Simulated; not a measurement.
# Single-point calculation of LaCu2

LaCu2 (3 atoms in the cell), computed with DFT PBEsol, scalar-relativistic, plane waves, PAW, no spin polarisation.

The structure was built on a prototype by a generator; it need not be a known phase. Figures and captions count atoms from 1; the log counts them from 0 in places.

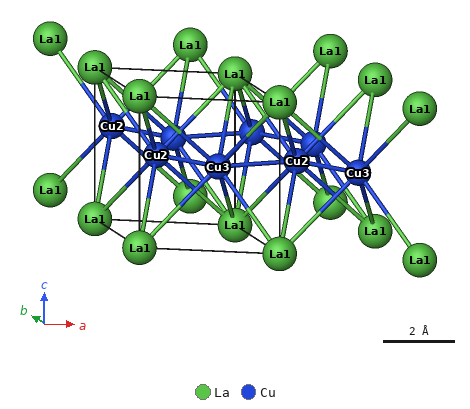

*The structure as given in the input (ball-and-stick view of the cell of the calculation, repeated 2 × 2 × 1, seen slightly off an axis; atoms are numbered from 1 in the order of the input). An atom can appear more than once, as a periodic image.*

Near neighbours in the periodic cell (some may lie outside the picture): La has 12 Cu at 3.22 Å; Cu has 3 Cu at 2.35 Å and 6 La at 3.22 Å.

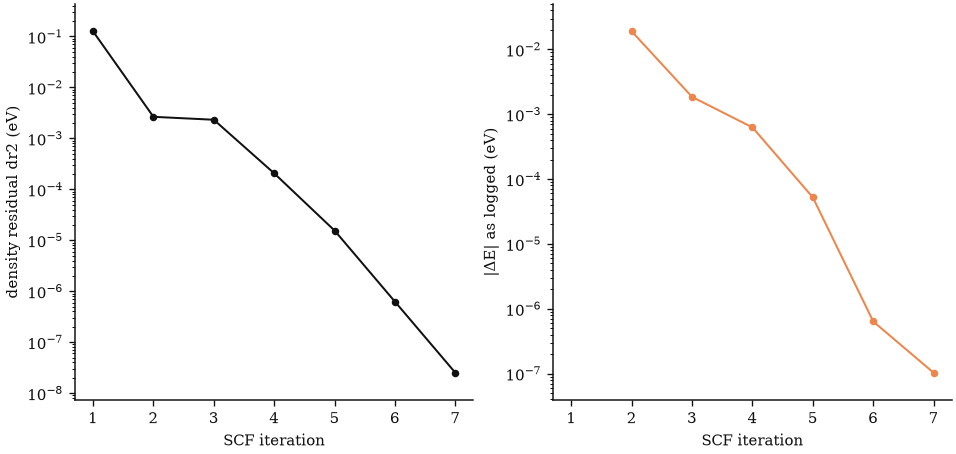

*Convergence of the self-consistent field: density residual dr2 and size of the energy change against the SCF iteration.*

The residual falls at every step.

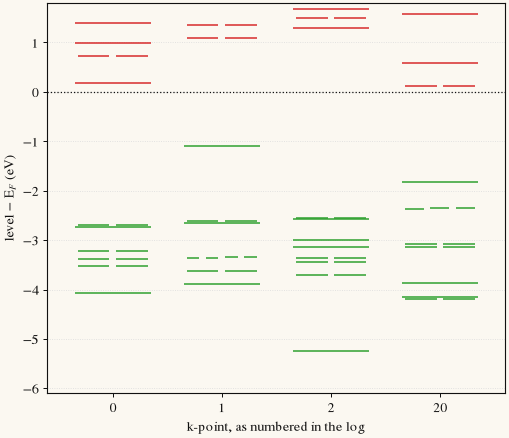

*Kohn–Sham levels near the Fermi level (dotted) at the few k-points that the log prints; levels within 0.02 eV of each other stand side by side.*

The system is metallic on the full mesh.

These pictures come from the run below.

**The input**
```yaml
crystal:
  lattice:
    - [4.06303572, 0.0, 0.0]
    - [-2.03151786, 3.51869215, 0.0]
    - [0.0, 0.0, 4.39930094]
  atoms:
    - { symbol: La, position: [0.0, 0.0, 0.0] }
    - { symbol: Cu, position: [0.3333333333, 0.6666666667, 0.5] }
    - { symbol: Cu, position: [0.6666666667, 0.3333333333, 0.5] }
basis:
  ecutwfc: 420
kpoints:
  mp_grid: { grid: [6, 6, 4] }
hamiltonian:
  xc: pbesol
scf:
  occupations: { method: gaussian, width: 0.1 }
output:
  forces: true
  stress: true
  eigenvalues: true
```

Run as:
```bash
dft run input.yaml --threads 8 --pin off --max-ram 14336MiB --backend cpu --events-out ev --progress --plain --runs-dir out
```

**What the program printed**
```
Engine: dft, x86_64-unknown-linux-gnu
Pseudopotentials: kind: paw
Pseudopotential: La, paw, valence charge 11, recommended cutoff 420 eV (normal), La.paw
Pseudopotential: Cu, paw, valence charge 19, recommended cutoff 420 eV (normal), Cu.paw
Functional definition: PBEsol
  exchange = pbesol_x
  correlation = pbesol_c
Crystal: 3 atoms, lattice volume = 62.895 Å³
Basis set: ecut = 420 eV, 1215 PW (Γ), exchange–correlation on 60×60×60 points (8 copies of the dense FFT grid, shifted against one another)
Bands: 30, of which v1, the nominal top of the filled ones, is band 25 counted from 1 (24 counted from 0)
Symmetry: 24 space group operations
Space group: P6/mmm (ITA 191), of the structure as read, at distance tolerance 4.0e-5 Å
k-points: 21 of 144
Non-local potential: La, projectors of the file, l = 0: 3, l = 1: 2, l = 2: 2, l = 3: 3
Non-local potential: Cu, projectors of the file, l = 0: 3, l = 1: 2, l = 2: 3, l = 3: 1
PAW form: soft (Blöchl's): semilocal exchange-correlation on the pseudo side does not see the compensation charge
PAW frozen core: La, regenerated for the run's functional, and the local potential with it (the file was generated under x = pbe(κ = 0.804, μ = 0.2195149727645171), c = pbe(β = 0.06672455060314922))
PAW frozen core: Cu, regenerated for the run's functional, and the local potential with it (the file was generated under x = pbe(κ = 0.804, μ = 0.2195149727645171), c = pbe(β = 0.06672455060314922))
PAW one-centre angular grid: La, 590 points (default); XC on 64 Gauss nodes
PAW one-centre angular grid: Cu, 590 points (default); XC on 64 Gauss nodes
Initial density: superposition of atomic densities (neutral atoms: chi_scale 0, normalization atom), corrected by the library's trained network
Initial wavefunctions: pseudopotential atomic-orbital guess
Functional: x = pbesol(κ = 0.804, μ = 0.12345679012345678), c = pbesol(β = 0.046)
SCF iter   1: F=—  HF=-19339.105720 eV  |F-HF|=—  |Δ(HF+E_count)|=         —  Δρ=1.79e-2  dr2=1.26e-1  ethr=1.77e-3  ⟨swp⟩=4.1  Hψ=2315  notcnv=0
preconditioner: auto → Resta (q_TF=auto, 2.617 Å⁻¹)  ε∞=15.7  [insulator: Δε(μ)=0.180 eV  Ē_g=6.800 eV  σ=0.100 eV  W_gap=0.57  n_scr=20 (ndim 8)  ℏωp=26.1 eV  f_vac=0.000  D(μ)=1.62/eV (n_scr^D=8)  ε∞_Penn≈15.7]
SCF iter   2: F=—  HF=-19339.086741 eV  |F-HF|=—  |Δ(HF+E_count)|=   1.90e-2  Δρ=2.12e-3  dr2=2.65e-3  ethr=2.57e-4  ⟨swp⟩=2.0  Hψ=1280  notcnv=0  defer=6
SCF iter   3: F=—  HF=-19339.084893 eV  |F-HF|=—  |Δ(HF+E_count)|=   1.85e-3  Δρ=1.96e-3  dr2=2.32e-3  ethr=5.40e-6  ⟨swp⟩=2.0  Hψ=1126  notcnv=0  defer=6
SCF iter   4: F=—  HF=-19339.084266 eV  |F-HF|=—  |Δ(HF+E_count)|=   6.27e-4  Δρ=4.63e-4  dr2=2.06e-4  ethr=4.73e-6  ⟨swp⟩=2.4  Hψ=899  notcnv=0  defer=6
SCF iter   5: F=—  HF=-19339.084214 eV  |F-HF|=—  |Δ(HF+E_count)|=   5.21e-5  Δρ=1.30e-4  dr2=1.55e-5  ethr=4.20e-7  ⟨swp⟩=2.0  Hψ=1052  notcnv=0  defer=7
SCF iter   6: F=—  HF=-19339.084213 eV  |F-HF|=—  |Δ(HF+E_count)|=   6.36e-7  Δρ=2.95e-5  dr2=6.23e-7  ethr=3.15e-8  ⟨swp⟩=2.0  Hψ=915  notcnv=0  defer=7
SCF iter   7: F=-19339.084213 eV  HF=-19339.084213 eV  |F-HF|=1.55e-8  |Δ(HF+E_count)|=   1.03e-7  Δρ=4.98e-6  dr2=2.51e-8  ethr=2.04e-10  ⟨swp⟩=8.9  Hψ=3030  notcnv=0
SCF 1 converged in 7 iterations: F = -19339.084213 eV  dr2 = 2.51e-8
  greatest PAW one-centre occupation: 1.000 electrons in one spin orbital (limit 2), on the Cu atom at site 2 (counted from 0), in its partial waves of l = 0
SCF converged after 7 iterations
Free energy (F): -19339.084213 eV
Harris-Foulkes:  -19339.084213 eV  (|F-HF|=1.55e-8)
Internal energy: -19339.075486 eV  (E = F + TS)
E sigma→0 (E₀):  -19339.079849 eV
Entropy (-TS):   -0.008727 eV (-2.909 meV/atom)
Fermi energy:    12.755179 eV
--- Per-component energies (eV) ---
  E_band       = -908.908256
  E_kinetic    = 791.886874
  E_local      = -11449.856319  (includes V_loc(G=0)·N_el)
  E_nonlocal   = 875.218742
  E_hartree    = 5103.951586
  E_xc         = -315.475690
  E_vxc        = -376.763430  (∫ρ·V_xc dr)
  E_paw        = -8577.744815  (= ΣΔE_a)
  E_vpaw       = -957.309467  (= ΣTr[D̂ρ^β])
  E_aug_tail   = 0.000515  (compensation charges beyond the density's cutoff)
  E_ewald      = -5767.638292
  E_core_change = 0.581914  (= ΣΔE_core)
  E_smearing   = -0.008727  (= −TS)
  E_closure    = -0.000000  (closes the sum)
  Σ components = -19339.084213   (vs F -19339.084213, Δ=0.00e0)
--- Forces (eV/Å), atoms counted from 1 ---
  atom   1  La    -0.00000000     0.00000000     0.00000000
  atom   2  Cu    -0.00000000     0.00000000    -0.00000000
  atom   3  Cu     0.00000000     0.00000000     0.00000000
  max |Σ_I F_I| component: 2.31e-18 eV/Å
--- Stress (GPa, compression-positive) ---
        2.030632      -0.000000       0.000000
       -0.000000       2.030632       0.000000
        0.000000       0.000000      -8.850282
  P = ⅓ Tr σ = -1.5963 GPa (-15.963 kbar)
--- Band table (eV; the first three rows and the last of 21) ---
  k-point 0: bands = ["-99.8639", "-99.8412", "-57.4102", "-57.4102", "-57.4038", "-57.3832", "-57.3100", "-57.3100", "-20.1302", "-3.7537", "-3.5709", "-3.5709", "5.9967", "8.6791", "9.2293", "9.2293", "9.3645", "9.3645", "9.5274", "9.5274", "10.0148", "10.0599", "10.0599", "12.9419", "13.4907", "13.4907", "13.7485", "14.1538", "14.5959", "14.5959"]
  k-point 1: bands = ["-99.8639", "-99.8412", "-57.4102", "-57.4102", "-57.4038", "-57.3832", "-57.3100", "-57.3100", "-20.1244", "-3.8972", "-3.5621", "-3.5621", "6.6520", "8.8623", "9.1344", "9.1344", "9.3901", "9.3901", "9.4066", "9.4066", "10.0954", "10.1420", "10.1420", "11.6606", "13.8530", "13.8530", "14.1016", "14.1182", "14.6186", "14.6186"]
  k-point 2: bands = ["-99.8639", "-99.8412", "-57.4102", "-57.4102", "-57.4038", "-57.3832", "-57.3100", "-57.3100", "-20.1186", "-4.0334", "-3.5533", "-3.5533", "7.5141", "9.0582", "9.0582", "9.3064", "9.3064", "9.4017", "9.4017", "9.6125", "9.7561", "10.1799", "10.2034", "10.2034", "14.0450", "14.2414", "14.2414", "14.4309", "14.6894", "14.6894"]
  k-point 20: bands = ["-99.8526", "-99.8526", "-57.4205", "-57.3935", "-57.3935", "-57.3602", "-57.3602", "-57.2997", "-20.0613", "-3.9525", "-3.9525", "-3.8560", "8.5558", "8.5558", "8.6118", "8.8897", "9.6128", "9.6128", "9.6686", "9.6686", "10.3856", "10.3980", "10.3980", "10.9310", "12.8791", "12.8791", "13.3397", "14.3243", "14.6248", "14.6272"]
```

**Key numbers**

- outcome: converged
- space group (tolerance 0.01 Å): P6/mmm (191)
- electrons treated: 49
- free energy: −19339.0842 eV
- Fermi energy: 12.755 eV
- gap on the k-point mesh: none (metallic)
- pressure: −1.60 GPa
- largest force (length of the vector): under 0.001 eV/Å
- hardware: 8 threads of AMD EPYC (Zen 5), 32 GiB of memory available, shared host
- peak memory: 0.5 GiB

Run time: the PBEsol single point behind this (3 atoms in its input) needed 0.29 s (wall time) on 8 threads of AMD EPYC 9R45 (Zen 5). The machine was shared with other jobs. The program was a development build.
